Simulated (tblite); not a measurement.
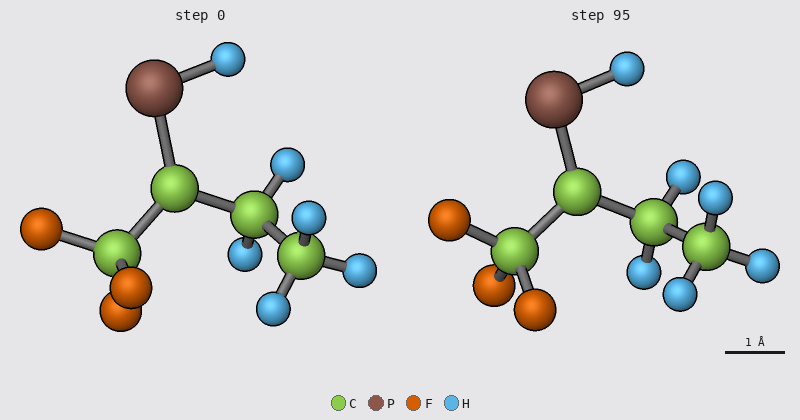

The structure of C$_{4}$H$_{6}$F$_{3}$P before (left) and after (right) a relaxation, at one scale.

A ball-and-stick model, seen at a tilt.

The calculation used GFN2-xTB geometry optimisation, gas phase in tblite 0.8.0. 

Question: Summarise the run.

Answer: The atom that moves furthest after the best rigid fit is an F atom (0.72 Å). By element the largest moves are F 0.72 Å, H 0.42 Å, C 0.20 Å, P 0.20 Å. Some distances before and after: C–P 1.783 → 1.680 Å, C–C 1.529 → 1.499 Å, C–C 1.517 → 1.491 Å, C–F 1.366 → 1.344 Å. Bond angles that change, for instance: P–C–C 123.4° → 116.4°, C–C–P 121.3° → 127.8°, H–C–H 105.9° → 108.4°. Among other motions, groups turn about C–C by about 25°. After 95 geometry steps the energy has fallen by 32.8 kJ/mol.

The GFN2-xTB geometry optimisation behind this (14 atoms in its input) took 0.55 s of wall time on one thread of Arm Neoverse V1, with a peak memory of 0.18 GiB. The host was shared with other jobs.
